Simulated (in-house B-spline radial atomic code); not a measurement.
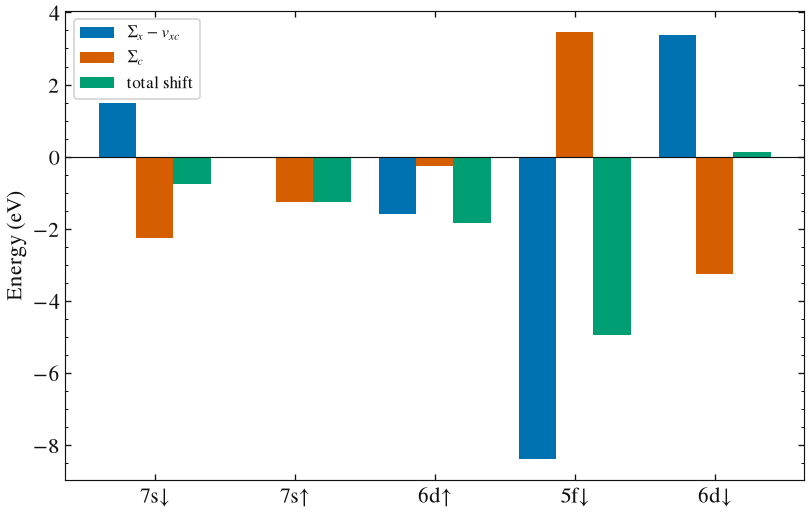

Fig. 1: Parts of the G₀W₀ correction to each level for Mt²⁺ ([Rn] 5f¹⁴ 6d⁵ 7s²). All-electron spherical atom, scalar X2C, LC-wPBE start, no spin-orbit coupling, Breit or QED terms; computed with a B-spline radial code. The quasi-particle equation is solved at full frequency; levels of low quasi-particle weight Z are left out. Σ columns are in eV, and Σc holds an estimate for the angular momenta beyond the basis. G₀W₀ moves the highest occupied level, 7s↓, from −27.36 to −28.12 eV (renormalisation factor Z = 0.96). The empty level 6d↓ goes from −18.95 to −18.83 eV.

| Level | Mean field (eV) | Σx − vxc (eV) | Σc (eV) | Z | G₀W₀ (eV) |
| --- | --- | --- | --- | --- | --- |
| 7s↓ | −27.36 | 1.48 | −2.25 | 0.96 | −28.12 |
| 7s↑ | −30.05 | 0.00 | −1.26 | 0.94 | −31.31 |
| 6d↑ | −31.34 | −1.59 | −0.26 | 0.93 | −33.19 |
| 5f↓ | −76.60 | −8.40 | 3.46 | 0.89 | −81.54 |
| 6d↓ | −18.95 | 3.37 | −3.25 | 0.94 | −18.83 |

RPA and GW calculation, with input and output: Mt²⁺

- system: Mt²⁺, configuration [Rn] 5f14 6d5 7s2.
- method: RPA, second-order and SOSEX correlation energies and G0W0 (contour deformation) on a scalar-relativistic (spin-free one-electron X2C) mean field, all electrons, B-spline basis (in-house B-spline radial atomic code)

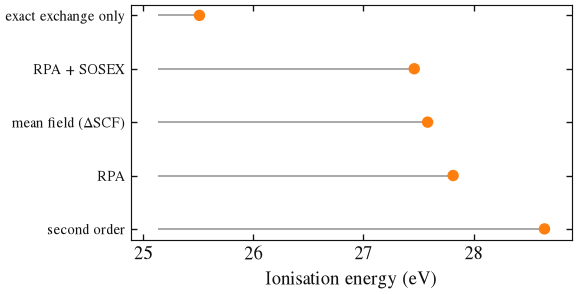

Fig. 2: The ionisation energy of Mt²⁺ ([Rn] 5f¹⁴ 6d⁵ 7s² → [Rn] 5f¹⁴ 6d⁵ 7s) across levels of theory. Differences of total energies, each species on its own start, beside the G₀W₀ level. The values run from 25.51 eV (exact exchange only) to 28.64 eV (second order).

| Method | Ionisation energy (eV) |
| --- | --- |
| mean field (ΔSCF) | 27.58 |
| exact exchange only | 25.51 |
| second order | 28.64 |
| RPA | 27.81 |
| RPA + SOSEX | 27.46 |

These pictures come from the run below.

## The input
```
Z = 109
electrons = 107.0
configuration = [Rn] 5f14 6d5 7s2
hamiltonian = x2c
method = lc_wpbe
lmax = 9
rms_radius = 6.019619753085271
spin_polarised = True
box_radius = 17.55
intervals = 68
ion_configuration = [Rn] 5f14 6d5 7s1
```

The run was one of a batch that the task file lists, launched with:
```bash
python <driver script> task.json out
```

The program writes its results to a structured record and prints no log; tables and figures of this report are taken from that record.

## Results in brief

- outcome: converged
- mean-field total energy: −43685.00022 hartree
- total energy with exact exchange alone: −43670.06737 hartree
- exact exchange energy: −664.22318 hartree
- RPA correlation, extrapolated in the angular momentum of the empty orbitals: −10.27764 hartree
- RPA correlation, as summed: −9.93217 hartree
- direct second-order term: −11.60922 hartree
- second-order exchange term: 2.79184 hartree
- SOSEX term: 2.65172 hartree
- hardware: 1 CPU thread, shared host
- wall time: 52 s

## Notes

Caveats: configuration taken from the isoelectronic series; spin-orbit coupling, Breit and QED terms are absent.
